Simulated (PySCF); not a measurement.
# C3H7N (Cyclopropylamine): the cost of one run

Programs: PySCF 2.14.0, with density-fitted response routines of our own. Each step states its level of theory. These are calculated values for one molecule in the gas phase, unless marked as measured. Atoms count from 0, in the outputs and in this text.

## (1) Starting geometry

11 atoms, charge 0, multiplicity 1; geometry from: MMFF94s. The atoms were then displaced at random by about 0.03 Å, so the start is not that level's minimum.

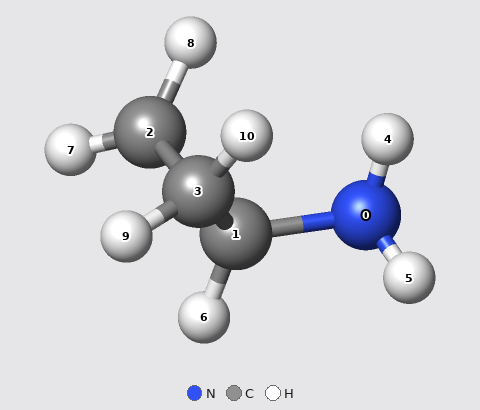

As it starts; nitrogen blue, carbon grey, hydrogen white, atoms numbered.

## (2) Optimising the geometry at PBE0-D3(BJ)/def2-SVP

What the job is given:

```
{"job": {"xc": "PBE0", "basis": "def2-SVP", "d3": "d3bj", "grid": 1, "shake": 0.03, "kind": "geom"}, "charge": 0, "multiplicity": 1}
N      1.556500     0.429600     0.411590
C      0.214450     0.476240    -0.333390
C     -1.109230     0.270460     0.400760
C     -0.422020    -0.792500    -0.489680
H      1.477900    -0.164930     1.151330
H      2.249090     0.221690    -0.211570
H      0.215890     1.178340    -1.162930
H     -1.874160     0.850980     0.088490
H     -1.007730     0.131380     1.554970
H     -1.049470    -0.980290    -1.384470
H     -0.153170    -1.706470     0.005800
```

Run with:

```bash
> OMP_NUM_THREADS=1 python probes_run.py task.json out
```

One launch serves the whole session: the jobs run in the order shown.

Q: Estimate the wall time and peak memory of this first job on 1 thread of Arm Neoverse V1, shared host.

About 24 s, with a peak of 0.38 GiB.
